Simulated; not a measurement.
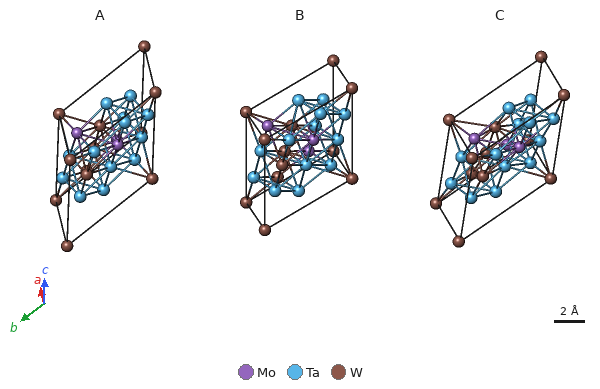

3 geometries from one relaxation of crystalline Ta12Mo3W5 (a generated structure, set up in P1) (coarse preliminary run), in shuffled order. The picture is a ball-and-stick view of the cell of the calculation, seen from a free direction.

Case: elements placed on the fcc lattice at random.

Theory: DFT PBE, scalar-relativistic, plane waves, PAW. Set-up: plane-wave cutoff 420 eV; k-point mesh 2 × 2 × 2; occupations gaussian; smearing width 0.1 eV; mesh shifted by (0.5, 0.5, 0.5); no spin polarisation; cell and atoms relaxed; force threshold 0.04 eV/Å; at most 50 steps.

### Put them in the order of the run, from the start to the converged end.

A, C, B. They are steps 0, 6, 20, at +8.487 eV per cell of the calculation, +5.115 eV per cell of the calculation relative to the last. Over 14 accepted moves (20 points after the start) the energy falls by 8.487 eV per cell of the calculation. The largest force component goes from 0.81 to 0.024 eV/Å. Pressure: 6.11 GPa at the start and −0.05 GPa at the end. The line search rejected the trial steps at points 1, 12, 14, 15 of the run. The SCF was repeated twice at an unchanged geometry on a basis and grid sized afresh for the cell, which shifted the energy by 36.1 meV per cell of the calculation at most. A Ta atom moves most relative to the cell: 0.068 Å along [0 1 −3]. By element the largest moves are Ta 0.068 Å, Mo 0.066 Å, W 0.053 Å. The drawn cell changes as follows: a 7.692 → 7.010 Å (−8.9 %), b 7.692 → 7.002 Å (−9.0 %), c 7.692 → 8.535 Å (+11.0 %), α 106.6° → 102.7°, β 106.6° → 117.9°, γ 115.4° → 99.5°; the volume changes by −1.2 %. Near-neighbour distances that change, for instance: Ta–W 4.159 → 3.215 Å, Ta–W 4.180 → 3.254 Å, Ta–Ta 4.132 → 3.216 Å, Ta–W 4.132 → 3.258 Å. New bonds form, among them: Mo–Ta (4.11 → 3.24 Å), Ta–Ta (4.06 → 3.25 Å), Ta–Ta (4.08 → 3.23 Å), Ta–Ta (4.09 → 3.27 Å). The space group stays P1 (No. 1). Cost: 4 min on 4 threads of Arm Neoverse V1, with other jobs on the host, peak memory 1.3 GiB.

Limits of the set-up: the k-point mesh is coarse for a cell with partly filled bands.
